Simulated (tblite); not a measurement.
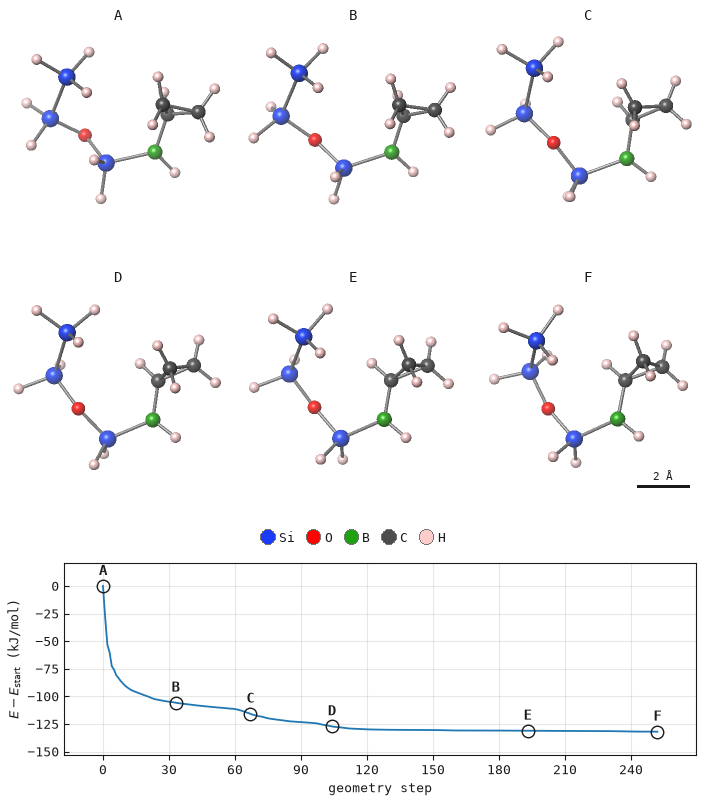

Frames of a relaxation of C3H13BOSi3, marked on the history of the run. A ball-and-stick model, seen from a free direction.

Method: GFN2-xTB geometry optimisation, gas phase in tblite 0.8.0. 

**Describe the path.**

After 252 geometry steps the energy has fallen by 131.9 kJ/mol. The atom that moves furthest after the best rigid fit is an H atom (2.04 Å). Largest moves by element: H 2.04 Å, B 0.88 Å, O 0.87 Å, C 0.83 Å, Si 0.60 Å. Some distances before and after: Si–Si 2.775 → 3.202 Å, O–Si 1.740 → 1.638 Å, O–Si 1.716 → 1.616 Å, Si–Si 2.229 → 2.302 Å. Among the angles between lasting bonds that change: Si–O–Si 106.8° → 159.5°, O–Si–H 113.6° → 103.0°, B–Si–H 107.9° → 116.2°. Among other motions, torsion angles change about O–Si by about 100°, O–Si by about 100°, B–C by about 75°. Cost: 2.7 s on 1 thread of Arm Neoverse V1 (shared host). From step 0 to 33: O and H atoms move most (0.70 Å), energy −105.7 kJ/mol. From step 33 to 67: an H atom moves most (0.81 Å), energy −10.0 kJ/mol. From step 67 to 104: an H atom moves most (0.80 Å), energy −11.4 kJ/mol. From step 104 to 193: an H atom moves most (0.54 Å), energy −3.96 kJ/mol. From step 193 to 252: an H atom moves most (0.70 Å), energy −0.85 kJ/mol.
